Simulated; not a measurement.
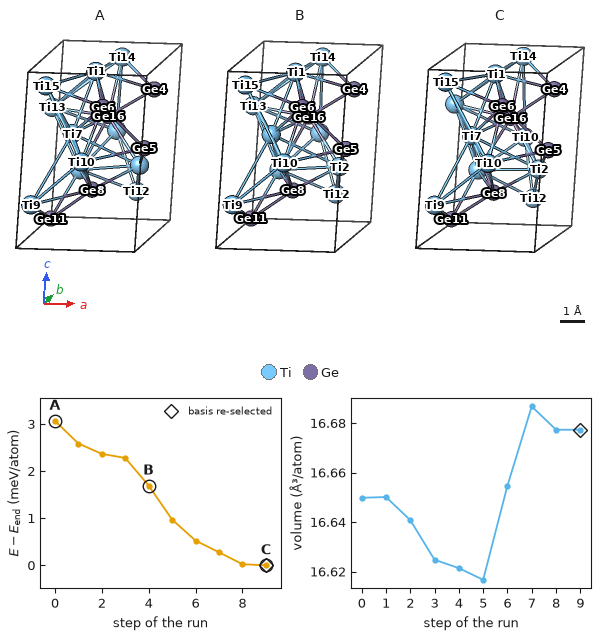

Frames of a relaxation of a crystal of Ti$_{5}$Ge$_{3}$ (a generated structure, set up in P1) (coarse preliminary run), marked on the history of the run. A ball-and-stick model of the cell of the calculation, reduced to other axes (origin shifted), seen slightly off an axis. Lengths and directions refer to the drawn axes.

Case: Ge and Ti exchanged on 4 pairs of sites drawn at random in a supercell of the crystal, relaxed further on a centred mesh.

Method: DFT PBE, scalar-relativistic, plane waves, PAW. Settings: plane-wave cutoff 420 eV; k-point mesh 3 × 4 × 4; occupations gaussian; smearing width 0.1 eV; no spin polarisation; cell and atoms relaxed; force threshold 0.04 eV/Å; at most 25 steps.

Question: Describe the path.

Answer: A Ti atom moves most relative to the cell: 0.32 Å roughly along [3 −1 0]. By element the largest moves are Ti 0.32 Å, Ge 0.30 Å. The volume changes by +0.2 %, with a 5.141 → 5.145 Å (+0.1 %), b 7.341 → 7.163 Å (−2.4 %), c 7.706 → 7.784 Å (+1.0 %), α 70.9° → 75.0°, γ 75.9° → 74.5°. Some distances before and after: Ge–Ti 3.872 → 3.211 Å, Ti–Ti 4.331 → 3.703 Å, Ti–Ti 3.838 → 4.406 Å, Ti–Ti 3.651 → 3.244 Å. The space group stays P1 (No. 1). Over 8 accepted moves (9 points after the start) the energy falls by 3.1 meV per atom. The largest force component goes from 0.13 to 0.036 eV/Å. Pressure: −0.04 GPa at the start and −0.01 GPa at the end. The SCF was repeated once at an unchanged geometry on a basis and grid sized afresh for the cell, which shifted the energy by less than 0.05 meV per atom at most. Cost: 5.6 min on 4 threads of Intel(R) Xeon(R) Processor @ 2.70GHz, with other jobs on the host, peak memory 1.4 GiB. From step 0 to 4: Ti atoms move most (0.12 Å), volume −0.2 %, energy −1.4 meV per atom. From step 4 to 9: Ge and Ti atoms move most (0.20 Å), volume +0.3 %, energy −1.7 meV per atom.

| step | E − E(0), meV/atom | largest force component, eV/Å | pressure, GPa | volume, Å³/atom | note |
| --- | --- | --- | --- | --- | --- |
| 0 | 0.00 | 0.1261 | -0.04 | 16.650 |  |
| 1 | -0.48 | 0.0891 | -0.08 | 16.650 |  |
| 2 | -0.70 | 0.0428 | 0.01 | 16.641 |  |
| 3 | -0.79 | 0.1418 | 0.16 | 16.625 |  |
| 4 | -1.37 | 0.0750 | 0.16 | 16.621 |  |
| 5 | -2.10 | 0.1506 | 0.24 | 16.617 |  |
| 6 | -2.54 | 0.0793 | -0.06 | 16.655 |  |
| 7 | -2.79 | 0.0510 | -0.13 | 16.687 |  |
| 8 | -3.04 | 0.0363 | -0.02 | 16.677 |  |
| 9 | -3.07 | 0.0363 | -0.01 | 16.677 | same geometry, new basis |
